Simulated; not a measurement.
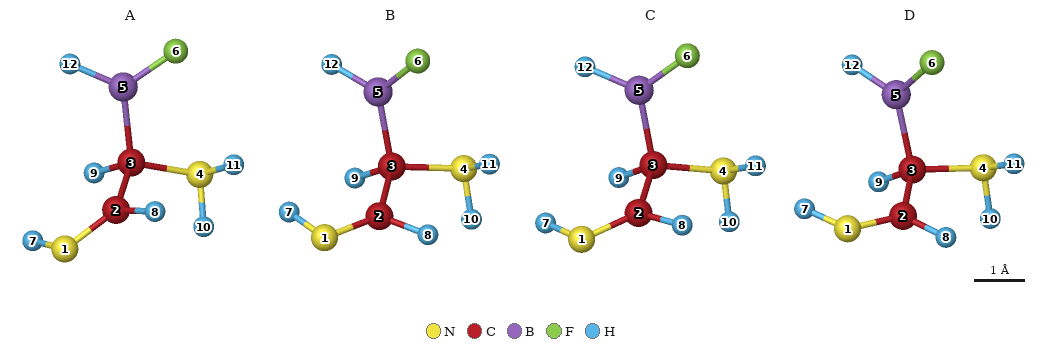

4 geometries from one relaxation of C₂H₆BFN₂, in shuffled order. The picture is a ball-and-stick view, seen at a tilt.

The run was meant to prepare an end point of a later path (torsion) calculation, from a guessed geometry; whether the relaxed structure still is that end point isn't judged here.

Level of theory: RKS B3LYP/STO-3G. (no spin polarisation; force threshold 0.015 eV/Å; at most 40 steps)

### Put them in the order of the run, from the start to the converged end.

D, B, C, A. They are steps 0, 3, 9, 21, at +144.9 kJ/mol, +23.7 kJ/mol, +3.73 kJ/mol relative to the last. The atom that moves furthest after the best rigid fit is H7 (0.93 Å). Largest moves by element: H 0.93 Å, F 0.89 Å, N 0.44 Å, B 0.23 Å, C 0.21 Å. Some distances before and after: B5–F6 1.451 → 1.310 Å, N1–C2 1.228 → 1.314 Å, N1–H7 1.022 → 1.080 Å, C2–C3 1.505 → 1.562 Å. Among the angles between lasting bonds that change: C2–N1–H7 124.8° → 106.0°, N1–C2–C3 121.0° → 128.7°, N4–C3–B5 104.7° → 111.2°. Among other motions, groups turn about C3–B5 by about 40°, C2–C3 by about 40°. After 20 accepted moves (21 points after the start) the energy has fallen by 144.9 kJ/mol. Largest force component: 6.7 eV/Å at the start, 0.012 eV/Å at the end. The line search rejected the trial step at point 19 of the run, counted from 0.

Limits of the set-up: STO-3G is a minimal basis, so the numbers are rough.

The B3LYP/STO-3G relaxation behind this (12 atoms in its input) took 1.8 min (wall time) on one thread of Arm Neoverse N1, with a peak memory of 0.14 GiB. The command was `dft run input.yaml --threads 1 --pin off --max-ram 2048MiB --backend cpu --events-out ev --progress --plain --runs-dir out`. The host was shared with other jobs. The program was a development build.
